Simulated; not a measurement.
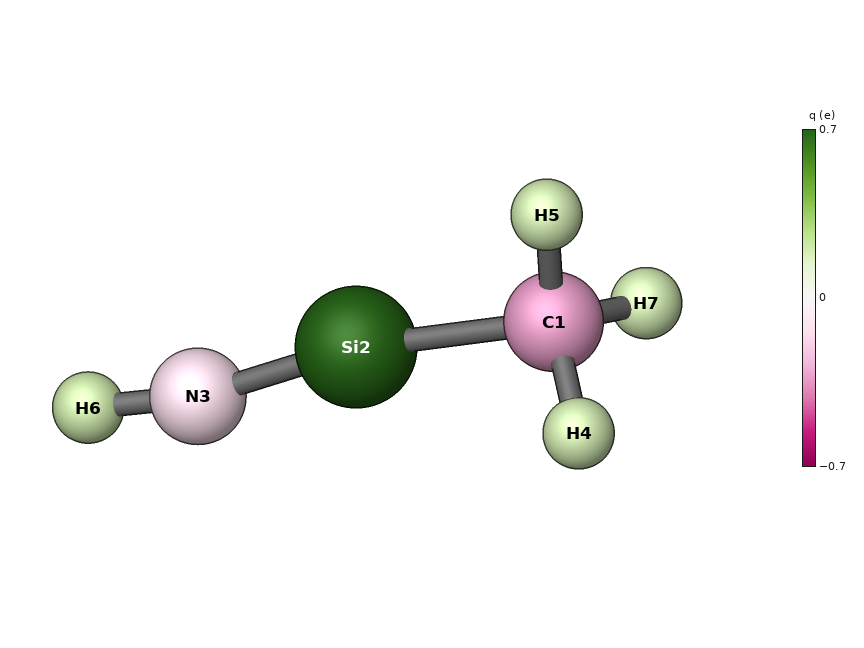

Atoms are coloured by their Mulliken charges. State: charge +1, singlet. Computed geometry: PBE-D4/def2-SVP optimisation. No frequency run is at hand to confirm it as a minimum. Method: RKS PBE-D4/def2-SVP.

List the Mulliken charges.

| atom | value (e) |
| --- | --- |
| C1 | −0.33 |
| Si2 | 0.69 |
| N3 | −0.13 |
| H4 | 0.19 |
| H5 | 0.19 |
| H6 | 0.20 |
| H7 | 0.19 |

Mulliken values depend strongly on the basis set and can even reverse the polarity of a bond.

Cost: the run behind this (7 atoms in its input) took 9 s of wall time on 2 threads of Arm Neoverse V2. The host was shared, so the time is rough. The program was a development build.
